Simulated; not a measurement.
BF$_{2}$H$_{5}$Si$_{2}$

```xyz
10

B    -1.8877   -0.4648   -0.1983
F     0.9474    0.8646   -0.2146
F    -0.9451    2.5052    0.0985
Si   -0.6564    0.9598   -0.2335
Si   -1.7861   -0.7424    1.8433
H    -1.4140   -1.4492   -0.7221
H    -3.0023   -0.0647   -0.4544
H    -2.2060    0.4573    2.6376
H    -2.7238   -1.8631    2.1618
H    -0.4210   -1.1213    2.3322
```

Geometry: r2SCAN-D4/def2-SVP.

The calculation used isolated molecule in a Gaussian basis; Kohn-Sham density functional theory, functional PBE0.

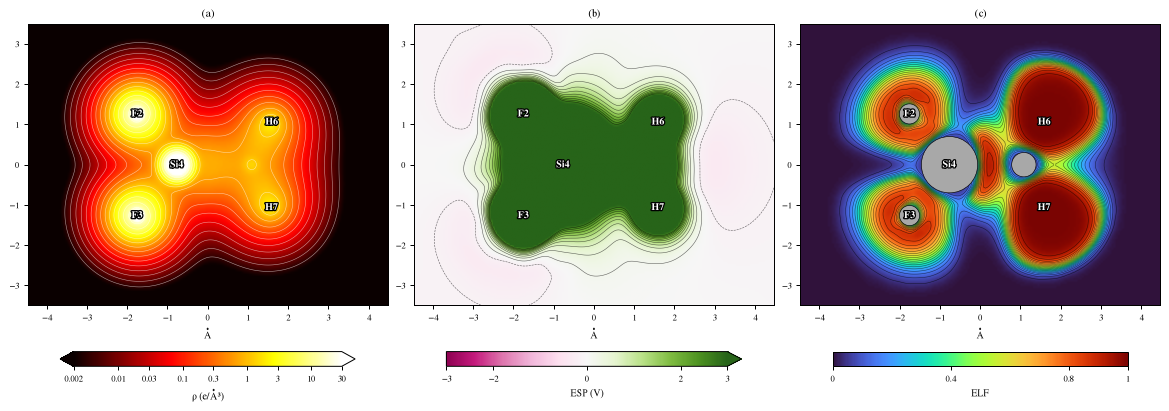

Figure 1. (a) total electron density; (b) electrostatic potential; (c) ELF on the plane of atoms F2, Si4 and F3. Grey discs cover the atomic cores in the ELF map.

Interpret the plot.

Answer. The plane passes through F, Si and H nuclei.
Si–F (1.61 Å): ρ at the midpoint is about 1.1 e/Å³; the ELF peaks at about 0.85 in the valence shell of F, 0.6 Å from its nucleus, and is about 0.50 at the midpoint.
The ELF also peaks beside F3 and F2, away from the bonds: lone-pair regions.
In this plane, outside the dense part of the molecule, the potential is most negative (−0.4 V) near F2 and F3.

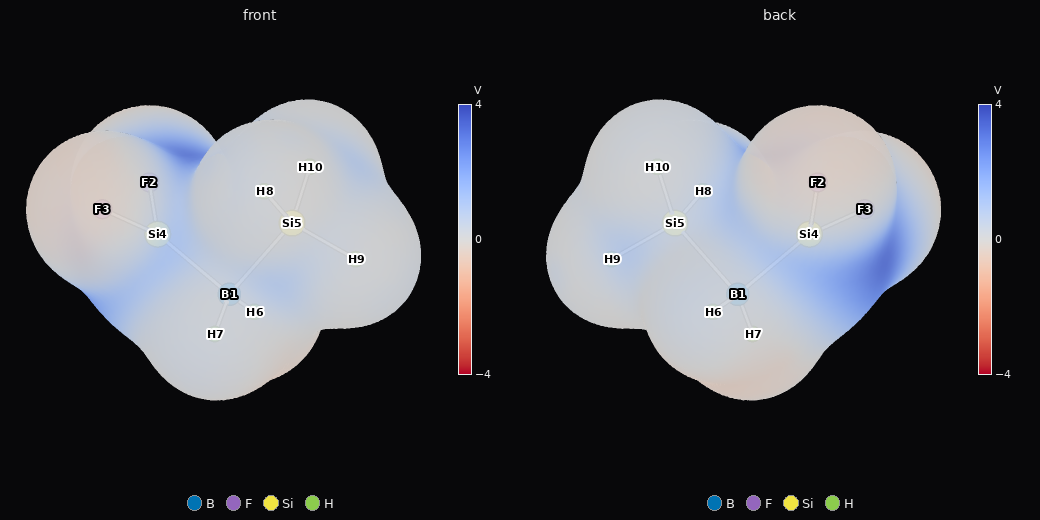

Figure 2. The electrostatic potential painted on the density surface at 0.002 e/bohr³, seen from the front and from behind; red is negative and blue positive.

Describe the electrostatic potential map.

Answer. The most negative region (about −0.4 V) lies over H6, the most positive (about +3.0 V) over Si4.

What dipole moment does the calculation give?

Answer. Its dipole moment is 0.83 D.

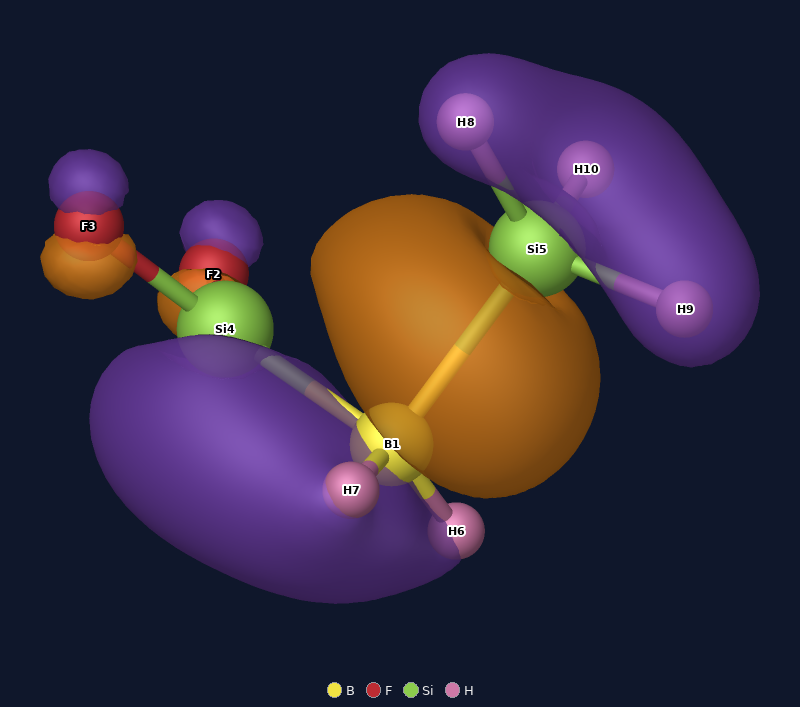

Figure 3. The HOMO at ±0.1 Å⁻³ᐟ² (orange and purple are the two phases), seen at a tilt.

Where does this orbital lie, and at what energy?

Answer. It lies mainly on B1 (about 30 %), Si5 (about 30 %) and Si4 (about 20 %). Its energy is −8.19 eV.

The run behind this (10 atoms in its input) took 5.1 s on 2 threads of Intel Xeon 6975P-C (Granite Rapids). Launch command: `dft run input.yaml --threads 2 --pin off --max-ram 4350MiB --events-out events.jsonl --progress --plain --runs-dir runs`. The host was shared with other jobs. The program was a development build.
